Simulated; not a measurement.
# Be3Ga2: from a guess to a relaxed structure, part 2 of 2

The task: take a trial cell of Be3Ga2 to zero force and stress.

DFT PBE, scalar-relativistic, plane waves, PAW. The steps go on from the part before.

## (4) Relaxation on the finer mesh

The end of the coarse run is made exact in the group found at a tolerance of 0.06 Å and reduced to its primitive cell.

The input, input.yaml:

```yaml
crystal:
  lattice:
    - [4.2721311594, 0.0, 0.0]
    - [0.0, 4.2721311594, 0.0]
    - [0.0, 0.0, 4.2721311594]
  atoms:
    - { symbol: Be, position: [0.5, 0.0, 0.0] }
    - { symbol: Be, position: [0.0, 0.5, 0.0] }
    - { symbol: Be, position: [0.0, 0.0, 0.5] }
    - { symbol: Ga, position: [0.0, 0.0, 0.0] }
    - { symbol: Ga, position: [0.5, 0.5, 0.5] }
basis:
  ecutwfc: 420
kpoints:
  mp_grid: { grid: [10, 10, 10] }
hamiltonian:
  xc: pbe
scf:
  occupations: { method: gaussian, width: 0.1 }
output:
  forces: true
  stress: true
  eigenvalues: true
  write_density: true
  write_potential: true
  elf: true
  volumetric_format: npy
relax:
  adjacent_minimum: "off"
  f_tol: 0.01
  max_steps: 80
  cell: { stress_tol: 0.05 }
```

The run is started by

```
$ dft run input.yaml --threads 1 --pin off --max-ram 2048MiB --backend cpu --events-out ev --progress --plain --runs-dir out
```

Log, shortened:

```text
Warning: RAYON_NUM_THREADS=1 ignored (pool sized by the plan → 1); use --threads N
[...]
Pseudopotentials: kind: paw
Pseudopotential: Be, paw, valence charge 2, recommended cutoff 420 eV (normal), Be.paw
Pseudopotential: Ga, paw, valence charge 13, recommended cutoff 420 eV (normal), Ga.paw
Functional definition: PBE
[...]
Crystal: 5 atoms, lattice volume = 77.971 Å³
Basis set: ecut = 420 eV, 1503 PW (Γ), exchange–correlation on 60×60×60 points (8 copies of the dense FFT grid, shifted against one another)
Bands: 21, of which v1, the nominal top of the filled ones, is band 16 counted from 1 (15 counted from 0)
Symmetry: 48 space group operations
Space group: Pm-3m (ITA 221), of the structure as read, at distance tolerance 4.3e-5 Å
k-points: 56 of 1000
[...]
SCF iter   1: F=—  HF=-7840.240564 eV  |F-HF|=—  |Δ(HF+E_count)|=         —  Δρ=2.79e-3  dr2=6.70e-3  ethr=1.77e-3  ⟨swp⟩=7.5  Hψ=5729  notcnv=0
[...]
--- Relaxed structure (3 steps of the walk, 3 accepted, 1 SCFs on fresh bases) ---
  F+E_penalty+E_count = -7840.23927851 eV   max|allowed force component| = 8.556e-30 eV/Å   (the final SCF, on the basis selected at the relaxed cell)
  cell:  # Å, volume = 78.2548 Å³
    - [4.277305970779119, -9.62964972193618e-35, 6.419766481290786e-35]
    - [-9.62964972193618e-35, 4.277305970779119, 3.209883240645393e-35]
    - [-9.62964972193618e-35, 3.209883240645393e-35, 4.277305970779119]
  atoms:
    - { symbol: Be, position: [0.5, 9.978921579222171e-38, -2.9349769537763876e-39] }
    - { symbol: Be, position: [-1.7609861551414692e-37, 0.5, 2.6414792372155517e-38] }
    - { symbol: Be, position: [-8.804930754318479e-38, -3.228474618130578e-38, 0.5] }
    - { symbol: Ga, position: [-2.934976882981816e-38, -3.2284746177889733e-38, 4.1089677045371334e-38] }
    - { symbol: Ga, position: [0.5, 0.5, 0.5] }
```

It took 19 s on 1 thread of Arm Neoverse V2, shared host; peak memory 0.38 GiB.

Relaxation path:

| step | E - E(step 1) (eV/cell) | largest force component (eV/Å) | pressure (GPa) | volume (Å³) |
| --- | --- | --- | --- | --- |
| 1 | 0.0000 | 0.0000 | 0.22 | 77.97 |
| 2 | -0.0001 | 0.0000 | 0.08 | 78.15 |
| 3 | -0.0001 | 0.0000 | 0.00 | 78.25 |
| 4 | -0.0002 | 0.0000 | 0.00 | 78.25 |

Step 1 is the start. Step 4 repeats the geometry before it on a plane-wave basis chosen anew for that cell, so its energy need not be comparable with the rows above.

|  | before | after | change |
| --- | --- | --- | --- |
| a (Å) | 4.272 | 4.277 | +0.1 % |
| b (Å) | 4.272 | 4.277 | +0.1 % |
| c (Å) | 4.272 | 4.277 | +0.1 % |
| volume (Å³/atom) | 15.59 | 15.65 | +0.4 % |
| shortest distance (Å) | 2.136 | 2.139 | +0.1 % |
| space group (0.01 Å) | Pm-3m | Pm-3m | same |

The run keeps the 48 symmetry operations of the start, so it could not have lowered the symmetry.

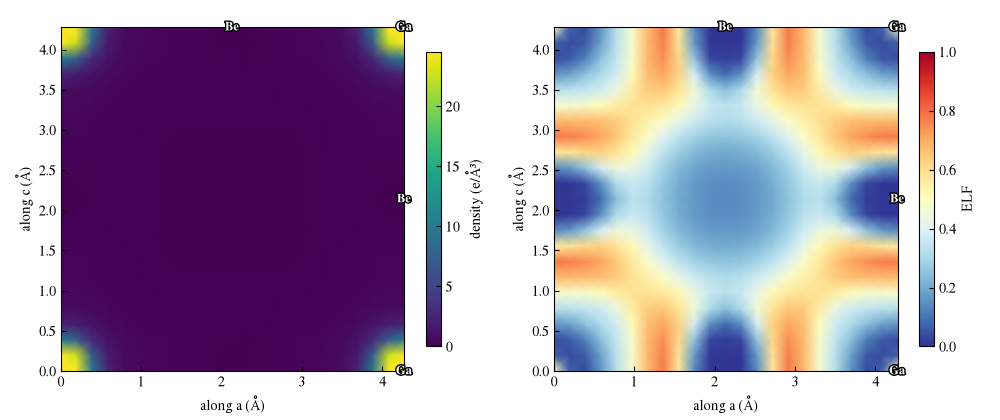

Density (left) and ELF (right) in a lattice plane of the grid's cell (edges 4.28 and 4.28 Å, at 0.000 of the third edge), which holds Be and Ga. Only atoms in the plane are labelled; the density scale stops at 24.53 e/Å³. Both are smooth fields of the valence electrons: close to the nuclei they are not physical.

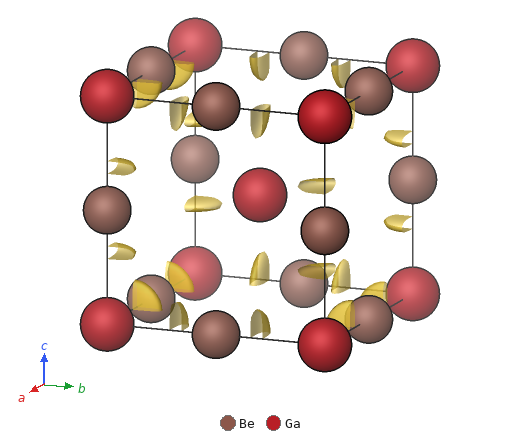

Surface of ELF = 0.72, drawn in one cell.

The highest ELF values outside the cores: 0.78 on the Be–Ga line, 0.8 Å from Be.

## (5) What came out

The summary covers parts 1 to 2. Changes of volume or cell count from the first structure of part 1.

```
                              quantity                                                                      value
symmetry at the end (tolerance 0.05 Å)                                                space group Pm-3m (No. 221)
                     conventional cell  a = 4.277 Å, b = 4.277 Å, c = 4.277 Å, α = 90.00°, β = 90.00°, γ = 90.00°
                                volume                                                              15.65 Å³/atom
              energy over the elements                                                              +0.82 eV/atom
                       gap on the mesh                                                               none (metal)
```

**Reading.** The space group Pm-3m (No. 221) is kept, and the volume per atom grows by 16.6 % from the first guess. The formation energy is positive, so the separate elements lie lower. No finished test with a distortion of lower symmetry is shown, so the end may be a saddle point.
